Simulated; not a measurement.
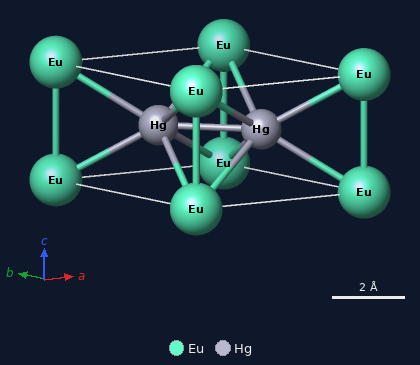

**Figure 1.** The starting structure (ball-and-stick view of the cell of the calculation, seen at an oblique angle). An atom can appear more than once, as a periodic image.

## Geometry relaxation, with input and output: EuHg2 (part 1 of 3)

- system: EuHg2 (3 atoms in the cell)
- method: DFT PBEsol, scalar-relativistic, plane waves, PAW, spin-polarised

The structure was built on a prototype by a generator; it need not be a known phase. Figures and captions count atoms from 1; the log counts them from 0 in places.

### Input
```yaml
crystal:
  lattice:
    - [5.003169074, -3.3e-09, 0.0]
    - [-2.5015845342, 4.3328715192, 0.0]
    - [0.0, 0.0, 3.3845654658]
  atoms:
    - { symbol: Eu, position: [0.0, 0.0, 0.0], spin: 7.51 }
    - { symbol: Hg, position: [0.3333333333, 0.6666666667, 0.5] }
    - { symbol: Hg, position: [0.6666666667, 0.3333333333, 0.5] }
basis:
  ecutwfc: 420
kpoints:
  mp_grid: { grid: [9, 9, 10] }
hamiltonian:
  xc: pbesol
scf:
  occupations: { method: gaussian, width: 0.05 }
  lower_state_search: "off"
output:
  forces: true
  stress: true
  eigenvalues: true
  populations: true
  hubbard: { sites: [{ species: Eu, l: f }] }
  write_density: true
  write_potential: true
  elf: true
  volumetric_format: npy
magnetization:
  spin_polarized: true
relax:
  adjacent_minimum: "off"
  f_tol: 0.005
  max_steps: 80
  cell: { stress_tol: 0.05 }
```

Run as:
```bash
dft run input.yaml --threads 8 --pin off --max-ram 14336MiB --backend cpu --events-out ev --progress --plain --runs-dir out
```

### Log
```
Eu: projections on atomic orbitals take those of the free atom [Kr 4d10] 4f7 5s2 5p6 5d0 6s2, of charge +0.00 (hamiltonian.pseudopotentials.projection_atoms); the dataset's partial waves leave at most 1.0e-3 of an orbital's norm unspanned inside its sphere
Engine: dft, aarch64-unknown-linux-gnu
Pseudopotentials: kind: paw
Pseudopotential: Eu, paw, valence charge 17, recommended cutoff 420 eV (normal), Eu.paw
Pseudopotential: Hg, paw, valence charge 20, recommended cutoff 420 eV (normal), Hg.paw
Functional definition: PBEsol
  exchange = pbesol_x
  correlation = pbesol_c
Crystal: 3 atoms, lattice volume = 73.371 Å³
Basis set: ecut = 420 eV, 1433 PW (Γ), exchange–correlation on 72×72×48 points (8 copies of the dense FFT grid, shifted against one another)
Bands: 39, of which v1, the nominal top of the filled ones, is band 29 counted from 1 (28 counted from 0)
Symmetry: 24 space group operations
Space group: P6/mmm (ITA 191), of the structure as read, at distance tolerance 4.2e-5 Å
Magnetic group: BNS 191.233 (UNI 1463), of the structure as read, at distance tolerance 4.2e-5 Å
k-points: 72 of 810
Non-local potential: Eu, projectors of the file, l = 0: 3, l = 1: 2, l = 2: 2, l = 3: 3
Non-local potential: Hg, projectors of the file, l = 0: 3, l = 1: 2, l = 2: 2, l = 3: 1
PAW form: soft (Blöchl's): semilocal exchange-correlation on the pseudo side does not see the compensation charge
PAW frozen core: Eu, regenerated for the run's functional, and the local potential with it (the file was generated under x = pbe(κ = 0.804, μ = 0.2195149727645171), c = pbe(β = 0.06672455060314922))
PAW frozen core: Hg, regenerated for the run's functional, and the local potential with it (the file was generated under x = pbe(κ = 0.804, μ = 0.2195149727645171), c = pbe(β = 0.06672455060314922))
PAW one-centre angular grid: Eu, 590 points (default); XC on 64 Gauss nodes
PAW one-centre angular grid: Hg, 590 points (default); XC on 64 Gauss nodes
Initial density: superposition of atomic densities (chi_scale 0.1, normalization cell)
Starting moments: Σ|m| = 7.51 μB on 1 of 3 sites
Initial wavefunctions: pseudopotential atomic-orbital guess
Functional: x = pbesol(κ = 0.804, μ = 0.12345679012345678), c = pbesol(β = 0.046)
SCF iter   1: F=—  HF=-36001.736732 eV  |F-HF|=—  |Δ(HF+E_count)|=         —  Δρ=2.31e-1 (↑2.31e-1 ↓1.65e-1)  dr2=9.53e0  dr2_m=2.57e1  M=7.812 μB ∫|m|=7.899 μB  β_m=1.00  ethr=3.10e-3  ⟨swp⟩=6.1  Hψ=19718  notcnv=0
preconditioner: auto → Kerker (q_TF=auto, 2.616 Å⁻¹)  [metal: Δε(μ)=0.010 eV  Ē_g=9.660 eV  σ=0.050 eV  W_gap=0.11  n_scr=26 (ndim 8)  ℏωp=27.1 eV  f_vac=0.000  D(μ)=2.27/eV (n_scr^D=20)]
spin=Collinear: Kerker preconditioning applied to the charge; magnetization (m = ρ↑ − ρ↓) channel mixes plain (no charge-response kernel on spin).
SCF iter   2: F=—  HF=-35995.519867 eV  |F-HF|=—  |Δ(HF+E_count)|=    6.22e0  Δρ=4.39e-2 (↑4.39e-2 ↓2.71e-2)  dr2=2.59e0  dr2_m=6.22e-1  M=7.424 μB ∫|m|=7.482 μB  β_m=1.00  ethr=3.10e-3  ⟨swp⟩=3.5  Hψ=13625  notcnv=0  defer=296
SCF iter   3: F=—  HF=-35997.757157 eV  |F-HF|=—  |Δ(HF+E_count)|=    2.24e0  Δρ=9.21e-3 (↑9.21e-3 ↓8.44e-3)  dr2=4.23e-1  dr2_m=9.60e-3  M=7.149 μB ∫|m|=7.189 μB  β_m=0.30  ethr=3.10e-3  ⟨swp⟩=2.9  Hψ=9120  notcnv=0  defer=301
SCF iter   4: F=—  HF=-35999.796292 eV  |F-HF|=—  |Δ(HF+E_count)|=    2.04e0  Δρ=8.65e-3 (↑8.65e-3 ↓6.13e-3)  dr2=1.59e-1  dr2_m=6.36e-3  M=7.133 μB ∫|m|=7.173 μB  β_m=1.00  ethr=7.42e-4  ⟨swp⟩=2.8  Hψ=11026  notcnv=0  defer=269
SCF iter   5: F=—  HF=-36001.080403 eV  |F-HF|=—  |Δ(HF+E_count)|=    1.28e0  Δρ=2.40e-2 (↑2.40e-2 ↓3.97e-3)  dr2=2.97e-1  dr2_m=1.13e-1  M=6.909 μB ∫|m|=6.939 μB  β_m=0.30  ethr=2.78e-4  ⟨swp⟩=3.1  Hψ=10593  notcnv=0  defer=269
SCF iter   6: F=—  HF=-36001.707802 eV  |F-HF|=—  |Δ(HF+E_count)|=   6.27e-1  Δρ=1.46e-2 (↑1.46e-2 ↓3.26e-3)  dr2=2.03e-1  dr2_m=2.46e-2  M=7.104 μB ∫|m|=7.135 μB  β_m=1.00  ethr=2.78e-4  ⟨swp⟩=3.1  Hψ=10054  notcnv=0  defer=270
SCF iter   7: F=—  HF=-36001.967338 eV  |F-HF|=—  |Δ(HF+E_count)|=   2.60e-1  Δρ=6.25e-3 (↑6.25e-3 ↓1.89e-3)  dr2=1.59e-2  dr2_m=1.04e-2  M=6.972 μB ∫|m|=7.002 μB  β_m=0.30  ethr=2.78e-4  ⟨swp⟩=2.7  Hψ=9079  notcnv=0  defer=267
SCF iter   8: F=—  HF=-36002.065858 eV  |F-HF|=—  |Δ(HF+E_count)|=   9.85e-2  Δρ=3.56e-3 (↑3.56e-3 ↓1.42e-3)  dr2=4.87e-3  dr2_m=3.87e-3  M=6.982 μB ∫|m|=7.012 μB  β_m=0.30  ethr=2.79e-5  ⟨swp⟩=2.0  Hψ=9537  notcnv=0  defer=264
SCF iter   9: F=—  HF=-36002.115127 eV  |F-HF|=—  |Δ(HF+E_count)|=   4.93e-2  Δρ=1.27e-3 (↑9.50e-4 ↓1.27e-3)  dr2=9.41e-4  dr2_m=5.70e-4  M=7.004 μB ∫|m|=7.034 μB  β_m=1.00  ethr=8.55e-6  ⟨swp⟩=2.0  Hψ=9163  notcnv=0  defer=264
SCF iter  10: F=—  HF=-36002.143075 eV  |F-HF|=—  |Δ(HF+E_count)|=   2.79e-2  Δρ=1.05e-3 (↑1.05e-3 ↓4.25e-4)  dr2=1.21e-3  dr2_m=1.28e-4  M=7.008 μB ∫|m|=7.038 μB  β_m=1.00  ethr=1.65e-6  ⟨swp⟩=2.0  Hψ=8837  notcnv=0  defer=264
SCF iter  11: F=—  HF=-36002.154376 eV  |F-HF|=—  |Δ(HF+E_count)|=   1.13e-2  Δρ=3.08e-4 (↑3.08e-4 ↓2.34e-4)  dr2=1.42e-4  dr2_m=1.52e-5  M=7.004 μB ∫|m|=7.034 μB  β_m=1.00  ethr=1.65e-6  ⟨swp⟩=2.0  Hψ=8050  notcnv=0  defer=264
SCF iter  12: F=—  HF=-36002.159605 eV  |F-HF|=—  |Δ(HF+E_count)|=   5.23e-3  Δρ=2.66e-4 (↑2.66e-4 ↓1.27e-4)  dr2=1.02e-4  dr2_m=6.87e-6  M=7.004 μB ∫|m|=7.034 μB  β_m=0.30  ethr=2.50e-7  ⟨swp⟩=2.0  Hψ=8819  notcnv=0  defer=264
Mixer restart at iter 12: flushing history
spin-set hold released at iteration 12 (site moments contracting): the magnetisation degrees of freedom join the quasi-Newton model from the next iteration; the mixer history was flushed
SCF iter  13: F=—  HF=-36002.161961 eV  |F-HF|=—  |Δ(HF+E_count)|=   2.36e-3  Δρ=2.24e-4 (↑2.24e-4 ↓1.49e-4)  dr2=3.21e-6  dr2_m=2.30e-5  M=7.001 μB ∫|m|=7.031 μB  β_m=0.55  ethr=1.79e-7  ⟨swp⟩=2.0  Hψ=8545  notcnv=0  defer=264
SCF iter  14: F=—  HF=-36002.164532 eV  |F-HF|=—  |Δ(HF+E_count)|=   2.57e-3  Δρ=1.73e-3 (↑1.73e-3 ↓1.50e-4)  dr2=2.28e-3  dr2_m=4.58e-4  M=7.013 μB ∫|m|=7.043 μB  β_m=0.55  ethr=5.63e-9  ⟨swp⟩=3.3  Hψ=11886  notcnv=0  defer=264
SCF iter  15: F=—  HF=-36002.164369 eV  |F-HF|=—  |Δ(HF+E_count)|=   1.63e-4  Δρ=5.30e-4 (↑5.30e-4 ↓8.13e-5)  dr2=1.39e-4  dr2_m=6.14e-5  M=6.997 μB ∫|m|=7.028 μB  β_m=0.78  ethr=5.63e-9  ⟨swp⟩=3.1  Hψ=11481  notcnv=0  defer=264
SCF iter  16: F=—  HF=-36002.164367 eV  |F-HF|=—  |Δ(HF+E_count)|=   2.40e-6  Δρ=3.28e-4 (↑3.28e-4 ↓2.22e-5)  dr2=6.82e-5  dr2_m=1.95e-5  M=6.998 μB ∫|m|=7.029 μB  β_m=0.89  ethr=5.63e-9  ⟨swp⟩=2.0  Hψ=8161  notcnv=0  defer=262
SCF iter  17: F=—  HF=-36002.164361 eV  |F-HF|=—  |Δ(HF+E_count)|=   5.64e-6  Δρ=2.63e-6 (↑2.63e-6 ↓2.01e-6)  dr2=9.39e-9  dr2_m=1.94e-9  M=7.000 μB ∫|m|=7.031 μB  β_m=0.79  ethr=5.63e-9  ⟨swp⟩=2.0  Hψ=8278  notcnv=0  defer=262
iter 18 did not close the SCF: its close was put off until two iterations running show no level that it waits for move by more than its bar (scf_convergence_deferred on its scf_iter line)
SCF iter  18: F=-36002.164361 eV  HF=-36002.164361 eV  |F-HF|=6.69e-8  |Δ(HF+E_count)|=   1.59e-8  Δρ=9.05e-6 (↑9.05e-6 ↓1.64e-6)  dr2=7.64e-8  dr2_m=1.12e-8  M=7.000 μB ∫|m|=7.031 μB  β_m=0.79  ethr=1.65e-11  ⟨swp⟩=13.2  Hψ=39272  notcnv=0
iter 19 did not close the SCF: its close was put off until two iterations running show no level that it waits for move by more than its bar (scf_convergence_deferred on its scf_iter line)
SCF iter  19: F=-36002.164361 eV  HF=-36002.164361 eV  |F-HF|=4.07e-10  |Δ(HF+E_count)|=   4.25e-9  Δρ=3.13e-7 (↑2.95e-7 ↓3.13e-7)  dr2=6.69e-10  dr2_m=4.21e-12  M=7.000 μB ∫|m|=7.031 μB  β_m=0.90  ethr=1.65e-11  ⟨swp⟩=5.9  Hψ=30083  notcnv=0
SCF iter  20: F=-36002.164361 eV  HF=-36002.164361 eV  |F-HF|=3.13e-10  |Δ(HF+E_count)|=  8.00e-11  Δρ=6.26e-7 (↑6.26e-7 ↓1.34e-7)  dr2=3.76e-10  dr2_m=7.31e-11  M=7.000 μB ∫|m|=7.031 μB  ethr=1.17e-12  ⟨swp⟩=4.5  Hψ=26113  notcnv=0
SCF 1 converged in 20 iterations: F = -36002.164361 eV  dr2 = 3.76e-10
  greatest PAW one-centre occupation: 1.000 electrons in one spin orbital (limit 2), on the Eu atom at site 0 (counted from 0), in its partial waves of l = 0
relax step   1: F+E_penalty+E_count = -36002.16436123 eV  Δ(F+E_penalty+E_count) = +0.000e0 eV  max|allowed force component| = 6.168e-17 eV/Å  Δτ_max = 0.0000 Å  P = +0.159 GPa  Ω = 73.371 Å³  (20 SCF iters, dr2 threshold 1.00e-7 eV, accepted)
Crystal: 3 atoms, lattice volume = 73.784 Å³
Basis set: ecut = 420 eV, 1445 PW (Γ), exchange–correlation on 72×72×48 points (8 copies of the dense FFT grid, shifted against one another)
Initial density: handed on by an earlier stage of this run
Starting moments: Σ|m| = 7.51 μB on 1 of 3 sites; this step starts from the density that it was given
Initial wavefunctions: those handed on with the density
iter 1 solved again at ethr=3.01e-6 eV; its pass at ethr=3.10e-3 eV (dr2=1.72e-3 eV) is discarded
SCF iter   1: F=—  HF=-36002.167020 eV  |F-HF|=—  |Δ(HF+E_count)|=         —  Δρ=1.71e-3 (↑1.71e-3 ↓1.56e-3)  dr2=1.73e-3  dr2_m=1.67e-3  M=6.972 μB ∫|m|=7.006 μB  β_m=0.30  ethr=3.01e-6  ⟨swp⟩=2.1  Hψ=29850  notcnv=0
preconditioner: auto → Kerker (q_TF=auto, 2.613 Å⁻¹)  [metal: Δε(μ)=0.009 eV  Ē_g=11.182 eV  σ=0.050 eV  W_gap=0.10  n_scr=26 (ndim 8)  ℏωp=27.0 eV  f_vac=0.000  D(μ)=2.77/eV (n_scr^D=26)]
spin=Collinear: Kerker preconditioning applied to the charge; magnetization (m = ρ↑ − ρ↓) channel mixes plain (no charge-response kernel on spin).
SCF iter   2: F=—  HF=-36002.167374 eV  |F-HF|=—  |Δ(HF+E_count)|=   3.55e-4  Δρ=1.12e-3 (↑1.05e-3 ↓1.12e-3)  dr2=7.77e-4  dr2_m=6.51e-4  M=6.981 μB ∫|m|=7.014 μB  β_m=0.41  ethr=3.01e-6  ⟨swp⟩=1.4  Hψ=5713  notcnv=0
SCF iter   3: F=—  HF=-36002.167651 eV  |F-HF|=—  |Δ(HF+E_count)|=   2.77e-4  Δρ=1.37e-3 (↑1.37e-3 ↓7.18e-4)  dr2=1.43e-3  dr2_m=6.20e-4  M=6.970 μB ∫|m|=7.004 μB  β_m=0.34  ethr=1.36e-6  ⟨swp⟩=2.0  Hψ=8145  notcnv=0
SCF iter   4: F=—  HF=-36002.167687 eV  |F-HF|=—  |Δ(HF+E_count)|=   3.55e-5  Δρ=1.94e-4 (↑1.94e-4 ↓1.59e-4)  dr2=7.37e-5  dr2_m=8.54e-6  M=6.980 μB ∫|m|=7.013 μB  β_m=0.71  ethr=1.36e-6  ⟨swp⟩=2.0  Hψ=8077  notcnv=0
SCF iter   5: F=—  HF=-36002.167680 eV  |F-HF|=—  |Δ(HF+E_count)|=   7.20e-6  Δρ=6.03e-5 (↑6.03e-5 ↓3.32e-5)  dr2=4.23e-6  dr2_m=8.33e-7  M=6.982 μB ∫|m|=7.014 μB  β_m=0.85  ethr=1.29e-7  ⟨swp⟩=2.4  Hψ=8646  notcnv=0
SCF iter   6: F=—  HF=-36002.167681 eV  |F-HF|=—  |Δ(HF+E_count)|=   1.29e-6  Δρ=3.15e-5 (↑3.15e-5 ↓1.11e-5)  dr2=5.03e-7  dr2_m=2.11e-7  M=6.983 μB ∫|m|=7.015 μB  β_m=0.89  ethr=7.42e-9  ⟨swp⟩=2.4  Hψ=8864  notcnv=0
SCF iter   7: F=—  HF=-36002.167681 eV  |F-HF|=—  |Δ(HF+E_count)|=   4.55e-7  Δρ=2.95e-5 (↑2.95e-5 ↓3.89e-6)  dr2=5.33e-7  dr2_m=1.52e-7  M=6.983 μB ∫|m|=7.015 μB  β_m=0.94  ethr=5.26e-10  ⟨swp⟩=10.5  Hψ=39131  notcnv=0
SCF iter   8: F=-36002.167681 eV  HF=-36002.167681 eV  |F-HF|=5.61e-8  |Δ(HF+E_count)|=   5.02e-8  Δρ=9.09e-6 (↑9.09e-6 ↓1.36e-6)  dr2=6.50e-8  dr2_m=1.38e-8  M=6.983 μB ∫|m|=7.016 μB  ethr=5.26e-10  ⟨swp⟩=7.0  Hψ=36440  notcnv=0
SCF 2 converged in 8 iterations: F = -36002.167681 eV  dr2 = 6.50e-8
relax step   2: F+E_penalty+E_count = -36002.16768132 eV  Δ(F+E_penalty+E_count) = -3.320e-3 eV  max|allowed force component| = 1.295e-16 eV/Å  Δτ_max = 0.0000 Å  P = +0.077 GPa  Ω = 73.784 Å³  energy of the carried Pulay correction = -1.619e-4 eV  (8 SCF iters, dr2 threshold 3.00e-7 eV, accepted)
Crystal: 3 atoms, lattice volume = 74.976 Å³
Basis set: ecut = 420 eV, 1493 PW (Γ), exchange–correlation on 72×72×48 points (8 copies of the dense FFT grid, shifted against one another)
iter 1 solved again at ethr=1.29e-5 eV; its pass at ethr=3.10e-3 eV (dr2=7.34e-3 eV) is discarded
```

Timing: the PBEsol cell relaxation behind this (3 atoms in its input) took 46 s (wall time) on 8 threads of Arm Neoverse N1, with a peak memory of 0.69 GiB. The host was shared, so the time is rough. The program was a development build.
